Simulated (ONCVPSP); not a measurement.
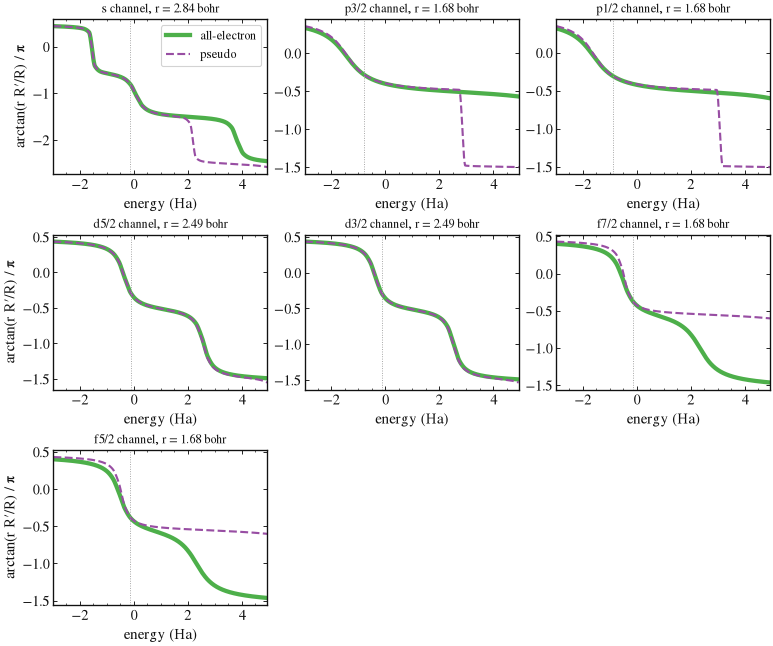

**Figure 1.** Unwrapped phase arctan(r R′/R) in units of π against energy, all-electron (solid) and pseudo (dashed); the pseudo phase is matched to the all-electron one at the reference energy. Here R(r) is the radial function. A near-vertical step is a level narrower than the spacing of the points behind the curves. The dotted line marks the reference energy of the channel.

- Range over which the phases agree within 0.05 rad: s: up to about 1.6 Ha; p3/2: between about -1.4 and 1.3 Ha; p1/2: between about -1.4 and 1.1 Ha; d5/2: up to about 2.4 Ha; d3/2: up to about 2.4 Ha; f7/2: between about -0.3 and 0.2 Ha; f5/2: between about -0.3 and 0.1 Ha.
- Ghost states: Going away from the reference energies, the phases part by more than π/2 in: s at about 2.2 Ha (above its reference energy, pseudo phase lower); p3/2 at about 2.9 Ha (above its reference energy, pseudo phase lower, at the flagged ghost); p1/2 at about 3.1 Ha (above its reference energy, pseudo phase lower, at the flagged ghost); f7/2 at about 2.4 Ha (above its reference energy, pseudo phase higher); f5/2 at about 2.4 Ha (above its reference energy, pseudo phase higher). Such a step is either a state that only one of the two atoms has or an ordinary level shifted in energy. The separate test gives: GHOST(-) flagged for s at -668.6 eV; GHOST(+) flagged for p3/2 at 79.8 eV, p1/2 at 83.8 eV (flags above 300 eV left out). The bound ghosts lie below the range of the plot.

## Pseudopotential generation for La (part 1 of 2)

Lanthanum (La, Z = 57), core [Kr] 4d10, reference valence 5s2 5p6 5d1 6s2, valence charge 11. Computed at this level: ONCV potential, PBE, fully relativistic, made with ONCVPSP 4.0.1.

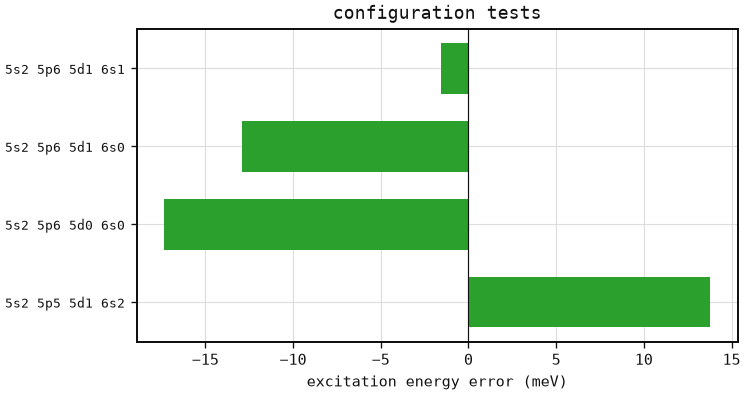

**Figure 2.** Errors, all-electron minus pseudo, of the energies of valence configurations relative to the unpolarised reference 5s2 5p6 5d1 6s2.

- Worst configuration: 5s2 5p6 5d0 6s0 (charge +3): the error is -17 meV on an all-electron energy of +35.79 eV relative to the reference, or 0.049 %.
- Configurations within 10 meV and within 50 meV: 1 and 4 of 4.
- Errors in meV: 5s2 5p6 5d1 6s1: -1.6; 5s2 5p6 5d1 6s0: -13; 5s2 5p6 5d0 6s0: -17; 5s2 5p5 5d1 6s2: +14. The potential isn't sound: its ghost test gives GHOST(-) flagged for s at -668.6 eV; GHOST(+) flagged for p3/2 at 79.8 eV, p1/2 at 83.8 eV (flags above 300 eV left out).

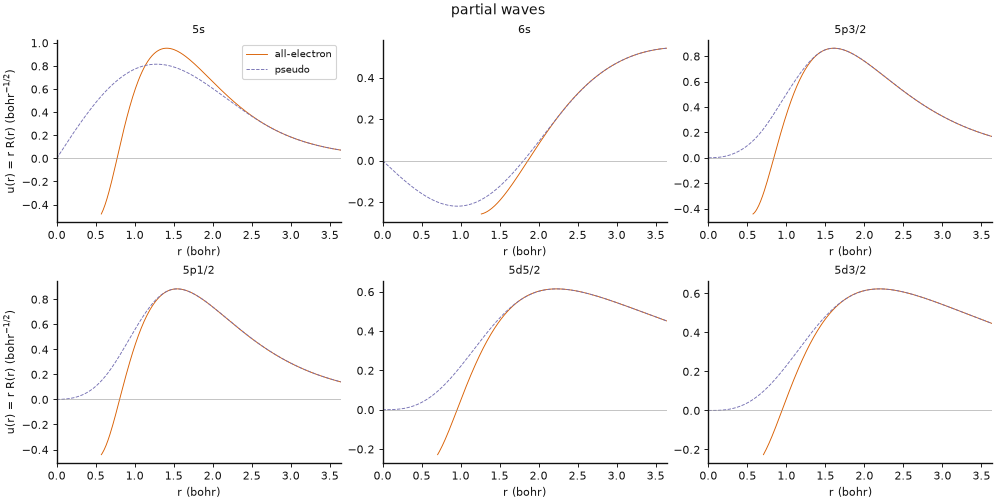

**Figure 3.** All-electron valence functions (solid) with their pseudo partners (dashed). The innermost oscillations of some all-electron curves aren't drawn. Reference configuration 5s2 5p6 5d1 6s2.

- Matching radii: 5s at 2.80 bohr; 6s at 2.80 bohr; 5p3/2 at 1.65 bohr; 5p1/2 at 1.65 bohr; 5d5/2 at 2.45 bohr; 5d3/2 at 2.45 bohr. The curves merge smoothly, so the plot gives these only roughly.
- Nodes of the pseudo-waves: 5s has no node; 6s has a node at about 1.8 bohr; 5p3/2 has no node; 5p1/2 has no node; 5d5/2 has no node; 5d3/2 has no node. A node in 6s is expected, since a lower shell of the same l is also in the valence and the two must stay orthogonal.
- Cutoffs needed: 15 Ha (loose) and 53 Ha (tight), as the cutoffs at which the residual kinetic energy of the hardest occupied pseudo-wave falls to 1 and 0.1 mHa per electron.

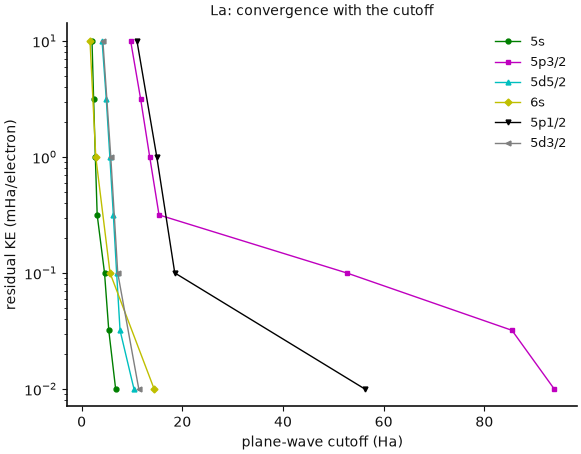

**Figure 4.** Residual kinetic energy of the pseudo-waves (the first of each channel, and further valence shells) beyond the plane-wave cutoff, as the generator prints it.

- Cutoffs for 1 mHa per electron: 5p1/2: 15 Ha; 5p3/2: 14 Ha; 5d3/2: 5.8 Ha; 5d5/2: 5.6 Ha; 6s: 2.8 Ha; 5s: 2.7 Ha.
- Cutoffs for the occupied states: 15 Ha for 1 mHa and 53 Ha for 0.1 mHa per electron. The first is set by 5p1/2.

Input and output of the run follow.

Input file:
```
# ATOM AND REFERENCE CONFIGURATION
# atsym  z   nc   nv     iexc    psfile
  La 57.00    9    4        4      upf
#
#   n    l    f
    1    0    2.00
    2    0    2.00
    2    1    6.00
    3    0    2.00
    3    1    6.00
    3    2   10.00
    4    0    2.00
    4    1    6.00
    4    2   10.00
    5    0    2.00
    5    1    6.00
    5    2    1.00
    6    0    2.00
#
# PSEUDOPOTENTIAL AND OPTIMIZATION
# lmax
    3
#
#   l,   rc,      ep,       ncon, nbas, qcut
    0    2.80    0.00    3    7    3.60
    1    1.65    0.00    5    9    6.00
    2    2.45    0.00    4    7    3.80
    3    1.65    0.10    3    7    6.00
#
# LOCAL POTENTIAL
# lloc, lpopt,  rc(5),   dvloc0
    3    5    1.65    0.00
#
# VANDERBILT-KLEINMAN-BYLANDER PROJECTORs
# l, nproj, debl
    0    2    1.40
    1    1    3.10
    2    2    1.50
    3    0    3.40
#
# MODEL CORE CHARGE
# icmod, fcfact, rcfact
    3    5.75    1.45
#
# LOG DERIVATIVE ANALYSIS
# epsh1, epsh2, depsh
   -3.00    5.00    0.02
#
# OUTPUT GRID
# rlmax, drl
    6.00    0.01
#
# TEST CONFIGURATIONS
# ncnf
    4
# nvcnf
#   n    l    f
    4
    5    0    2.00
    5    1    6.00
    5    2    1.00
    6    0    1.00
#
    4
    5    0    2.00
    5    1    6.00
    5    2    1.00
    6    0    0.00
#
    4
    5    0    2.00
    5    1    6.00
    5    2    0.00
    6    0    0.00
#
    4
    5    0    2.00
    5    1    5.00
    5    2    1.00
    6    0    2.00
#
```

Command:
```bash
oncvpspr.x < La.dat > La.out
```

Output (extracts):
```
ONCVPSP  (Optimized Norm-Conservinng Vanderbilt PSeudopotential)
relativistic version 4.0.1

#   n    l    f        energy (Ha)
    1    0    2.00    -1.4229250D+03
    2    0    2.00    -2.2642219D+02
    2    1    6.00    -1.9834626D+02    -2.1352863D+02
    3    0    2.00    -4.8429702D+01
    3    1    6.00    -4.0037435D+01    -4.2996511D+01
    3    2   10.00    -2.9893017D+01    -3.0526026D+01
    4    0    2.00    -9.7804238D+00
    4    1    6.00    -7.1521559D+00    -7.7815577D+00
    4    2   10.00    -3.7673129D+00    -3.8765740D+00
    5    0    2.00    -1.4287179D+00
    5    1    6.00    -7.9478463D-01    -8.8693013D-01
    5    2    1.00    -1.1076073D-01    -1.1766174D-01
    6    0    2.00    -1.3521441D-01

Reference configufation results
  iterations    25
  all-electron total energy (Ha)   -8.49750716D+03

Begin loop to  construct optimized pseudo wave functions
and semi-local pseudopoentials for all angular momenta

Calculating optimized projector #   1

 for l=   0

    Fraction of norm inside rc  0.979601
    Optimizing pswf for qcut=   3.60 a_B^-1,  ecut=   6.47 Ha
    Residual kinetic energy error=  8.79D-06 Ha

    Energy error per electron        Cutoff
         Ha          eV             Ha
         0.01000     0.27211        2.06
         0.00100     0.02721        2.72
         0.00010     0.00272        4.55
         0.00001     0.00027        6.75

Calculating optimized projector #   2

 for l=   0

    Fraction of norm inside rc  0.112976
    Optimizing pswf for qcut=   3.60 a_B^-1,  ecut=   6.47 Ha
    Residual kinetic energy error=  3.87D-05 Ha

    Energy error per electron        Cutoff
         Ha          eV             Ha
         0.01000     0.27211        1.66
         0.00100     0.02721        2.81
         0.00010     0.00272        5.64
         0.00001     0.00027       14.40

Calculating optimized projector #   1

 for l=   1

    Fraction of norm inside rc  0.419718
    Optimizing pswf for qcut=   5.99 a_B^-1,  ecut=  17.92 Ha
    Residual kinetic energy error=  1.86D-04 Ha

    Energy error per electron        Cutoff
         Ha          eV             Ha
         0.01000     0.27211        9.73
         0.00100     0.02721       13.52
         0.00010     0.00272       52.65
         0.00001     0.00027       93.88

Calculating optimized projector #   1

 for l=   1

    Fraction of norm inside rc  0.473547
    Optimizing pswf for qcut=   5.99 a_B^-1,  ecut=  17.92 Ha
    Residual kinetic energy error=  1.12D-04 Ha

    Energy error per electron        Cutoff
         Ha          eV             Ha
         0.01000     0.27211       10.99
         0.00100     0.02721       14.93
         0.00010     0.00272       18.50
         0.00001     0.00027       56.24

   Wellstate for l =  2  n =  7 kap= -3
     eigenvalue =   1.3892
     asymptotic potential =   1.8892
     half-point radius =  5.2087

Calculating optimized projector #   1

 for l=   2

    Fraction of norm inside rc  0.392996
    Optimizing pswf for qcut=   3.80 a_B^-1,  ecut=   7.21 Ha
    Residual kinetic energy error=  5.68D-05 Ha

    Energy error per electron        Cutoff
         Ha          eV             Ha
         0.01000     0.27211        4.06
         0.00100     0.02721        5.60
         0.00010     0.00272        6.95
         0.00001     0.00027       10.39

Calculating optimized projector #   2

 for l=   2

    Fraction of norm inside rc  0.132754
    Optimizing pswf for qcut=   3.80 a_B^-1,  ecut=   7.21 Ha
    Residual kinetic energy error=  6.36D-04 Ha

    Energy error per electron        Cutoff
         Ha          eV             Ha
         0.01000     0.27211        5.23
         0.00100     0.02721        6.82
         0.00010     0.00272        9.06
         0.00001     0.00027       13.65

   Wellstate for l =  2  n =  7 kap=  2
     eigenvalue =   1.3823

Calculating optimized projector #   1

 for l=   2

    Fraction of norm inside rc  0.412054
    Optimizing pswf for qcut=   3.80 a_B^-1,  ecut=   7.21 Ha
    Residual kinetic energy error=  8.62D-05 Ha

    Energy error per electron        Cutoff
         Ha          eV             Ha
         0.01000     0.27211        4.22
         0.00100     0.02721        5.79
         0.00010     0.00272        7.17
         0.00001     0.00027       11.35

Calculating optimized projector #   2

 for l=   2

    Fraction of norm inside rc  0.132703
    Optimizing pswf for qcut=   3.80 a_B^-1,  ecut=   7.21 Ha
    Residual kinetic energy error=  8.19D-04 Ha

    Energy error per electron        Cutoff
         Ha          eV             Ha
         0.01000     0.27211        5.35
         0.00100     0.02721        6.97
         0.00010     0.00272        9.48
         0.00001     0.00027       14.12

WARNING wellstate: localized bound state found for n= 4 l= 3
WARNING this state with energy -0.15529208
WARNING will be used for the first projector

Calculating optimized projector #   1

 for l=   3

    Fraction of norm inside rc  0.810583
    Optimizing pswf for qcut=   5.99 a_B^-1,  ecut=  17.92 Ha
    Residual kinetic energy error=  1.91D-01 Ha

    Energy error per electron        Cutoff
         Ha          eV             Ha
         0.01000     0.27211       79.35

   Wellstate for l =  3  n =  4 kap=  3
     eigenvalue =   0.1000

Calculating optimized projector #   1

 for l=   3

    Fraction of norm inside rc  0.816296
    Optimizing pswf for qcut=   5.99 a_B^-1,  ecut=  17.92 Ha
    Residual kinetic energy error=  1.95D-01 Ha

    Energy error per electron        Cutoff
         Ha          eV             Ha
         0.01000     0.27211       79.56

Construct Vanderbilt / Kleinmman-Bylander projectors

B matrix Hermiticity error, ll=  0  kap= -1
   1   2    8.3995D-05

  Orthonormal projector coefficients -1.2478E+02  1.3075E+01

B matrix Hermiticity error, ll=  2  kap= -3
   1   2   -8.0554D-05

  Orthonormal projector coefficients -1.2296E+01  6.6417E+00

B matrix Hermiticity error, ll=  2  kap=  2
   1   2   -8.2452D-05

  Orthonormal projector coefficients -1.1489E+01  6.7146E+00

 Orthonormal scalar projector coefficients, l =  1
  2.6111E+01  5.8430E-03

 Orthonormal spin-orbit projector coefficients, l =  1
  2.3796E+00 -1.2823E-01

 Orthonormal scalar projector coefficients, l =  2
 -1.1972E+01  6.6697E+00 -2.0057E-04  1.1108E-04

 Orthonormal spin-orbit projector coefficients, l =  2
 -3.6569E-01  2.5081E-02 -1.6472E-02  5.2333E-03

 Orthonormal scalar projector coefficients, l =  3

 Orthonormal spin-orbit projector coefficients, l =  3

Model core correction analysis
  based on d2Exc/dn_idn_j

d2excae - all-electron derivatives

   -2.119919D-02   -1.799648D-02   -6.974268D-03   -1.477864D-03
   -1.799655D-02   -1.747428D-02   -9.536482D-03   -2.218392D-03
   -6.974217D-03   -9.536386D-03   -1.376724D-02   -1.152196D-02
   -1.477695D-03   -2.217928D-03   -1.151946D-02   -2.105042D-02

d2excps - pseudofunction derivatives with no core correction

   -4.225539D-02   -2.423754D-02   -9.167414D-03   -3.507202D-03
   -2.423687D-02   -2.570115D-02   -1.344936D-02   -2.736657D-03
   -9.167044D-03   -1.344919D-02   -1.764929D-02   -1.334598D-02
   -3.509129D-03   -2.735872D-03   -1.334220D-02   -2.365517D-02

rms 2nd derivative error    6.453984E-03

rmatch, rhocmatch    1.2148    3.2366

Teter function model core charge with specified parameters

d2excps - pseudofunction derivatives with core correction

   -2.081261D-02   -1.705610D-02   -7.687119D-03   -1.645697D-03
   -1.705579D-02   -2.090646D-02   -1.236958D-02   -2.300373D-03
   -7.686855D-03   -1.236946D-02   -1.728098D-02   -1.322876D-02
   -1.645316D-03   -2.299557D-03   -1.322493D-02   -2.345590D-02

rms 2nd derivative error    1.850532E-03

Pseudoatom total energy  -32.147146

Diagnostic tests using Vanderbilt-Kleinman-Bylander pseudopotentials
  relativistic with J = L +/- 1/2 projectors

   l  kap   rcore       rmatch      e in        delta e    norm test   slope test

   0  -1   2.8068312   2.8920527  -1.4287179   0.0000067   1.0001087   1.0001026
   0  -1   2.8068312   2.8920527  -0.1352144   0.0000056   1.0000492   0.9999639

   1  -2   1.6580361   1.7083777  -0.7947846   0.0010358   1.0001124   1.0082677
   1   1   1.6580361   1.7083777  -0.8869301   0.0010740   1.0000132   1.0044196

   2  -3   2.4607116   2.5354241  -0.1107607  -0.0000009   1.0000218   1.0000399
   2   2   2.4607116   2.5354241  -0.1176617   0.0000027   1.0000275   1.0000050
   2  -3   2.4607116   2.5354241   1.3892393   0.0000049   1.0002355   1.0002355
   2   2   2.4607116   2.5354241   1.3829154   0.0000062   1.0002252   1.0002252

   3  -4   1.6580361   1.7083777  -0.1552921  -0.0047285   1.0026777   0.9950525
   3   3   1.6580361   1.7083777  -0.1654192   0.0053986   0.9954225   1.0039543

Diagnostic tests using Vanderbilt-Kleinman-Bylander pseudopotentials
  relativistic with scalar and spin-orbit non-local projectors

   l  kap   rcore       rmatch      e in        delta e    norm test   slope test

   0  -1   2.8068312   2.8920527  -1.4287179   0.0000067   1.0001087   1.0001026
   0  -1   2.8068312   2.8920527  -0.1352144   0.0000056   1.0000492   0.9999639

   1  -2   1.6580361   1.7083777  -0.7947846   0.0010275   1.0001128   1.0082036
   1   1   1.6580361   1.7083777  -0.8869301   0.0010657   1.0000141   1.0043861

   2  -3   2.4607116   2.5354241  -0.1107607   0.0000436   1.0000838   1.0010949
   2   2   2.4607116   2.5354241  -0.1176617   0.0000496   1.0000829   1.0009261
   2  -3   2.4607116   2.5354241   1.3892393   0.0000673   1.0002856   1.0002856
   2   2   2.4607116   2.5354241   1.3829154   0.0000639   1.0002758   1.0002758

   3  -4   1.6580361   1.7083777  -0.1552921  -0.0047285   1.0026777   0.9950525
   3   3   1.6580361   1.7083777  -0.1654192   0.0053986   0.9954225   1.0039543

Ghost test for J = L + 1/2

 Testing for bound ghosts
   n   l    E NL Schr. Eq   E Basis Diag.   E Cutoff

       0                      -24.571533     24.29  WARNING - GHOST(-)
   1   0       -1.428711       -1.147541     24.29
   2   0       -0.135209       -0.097779     24.29

   2   1       -0.793749       -0.787377    109.67

   3   2       -0.110762       -0.093203     42.49

 Testing for highly-localized positive-energy ghosts
       l    <radius>/rc     E Basis Diag.   E Cutoff

       1        0.443439        2.932601    109.67  WARNING - GHOST(+)

       1        0.706954       17.878756    109.67  WARNING - GHOST(+)

Ghost test for J = L - 1/2

 Testing for bound ghosts
   n   l    E NL Schr. Eq   E Basis Diag.   E Cutoff

       0                      -24.571533     24.29  WARNING - GHOST(-)
   1   0       -1.428711       -1.147541     24.29
   2   0       -0.135209       -0.097779     24.29

   2   1       -0.885856       -0.879801    109.67

   3   2       -0.117659       -0.099684     42.49

 Testing for highly-localized positive-energy ghosts
       l    <radius>/rc     E Basis Diag.   E Cutoff

       1        0.440395        3.081067    109.67  WARNING - GHOST(+)

       1        0.803293       17.659537    109.67  WARNING - GHOST(+)

Test configuration 0

   n   l kap    f        eae           eps        diff
   1   0  -1  2.0000-1422.92498424
   2   0  -1  2.0000 -226.42219362
   2   1  -2  4.0000 -198.34625544
   2   1   1  2.0000 -213.52863087
   3   0  -1  2.0000  -48.42970196
   3   1  -2  4.0000  -40.03743458
   3   1   1  2.0000  -42.99651086
   3   2  -3  6.0000  -29.89301721
   3   2   2  4.0000  -30.52602631
   4   0  -1  2.0000   -9.78042379
   4   1  -2  4.0000   -7.15215592
   4   1   1  2.0000   -7.78155772
   4   2  -3  6.0000   -3.76731291
   4   2   2  4.0000   -3.87657396
   5   0  -1  2.0000   -1.42871791   -1.42871123    6.68E-06
   5   1  -2  4.0000   -0.79478463   -0.79374882    1.04E-03
   5   1   1  2.0000   -0.88693013   -0.88585615    1.07E-03
   5   2  -3  0.6000   -0.11076073   -0.11076167   -9.38E-07
   5   2   2  0.4000   -0.11766174   -0.11765900    2.74E-06
   6   0  -1  2.0000   -0.13521441   -0.13520886    5.55E-06

    Total energies and differences
      AE_ref= -8.49750716E+03  AE_tst= -8.49750716E+03  dif=  0.00E+00
      PS_ref= -3.21471465E+01  PS_tst= -3.21471465E+01  dif= -8.53E-14
      PSP excitation error=  8.53E-14

Test configuration 1
```

(Continued in part 2.) Outcome of the run: generated, with a ghost state.

Cost: the ONCVPSP run behind this took 9.8 s on one thread (processor not recorded).
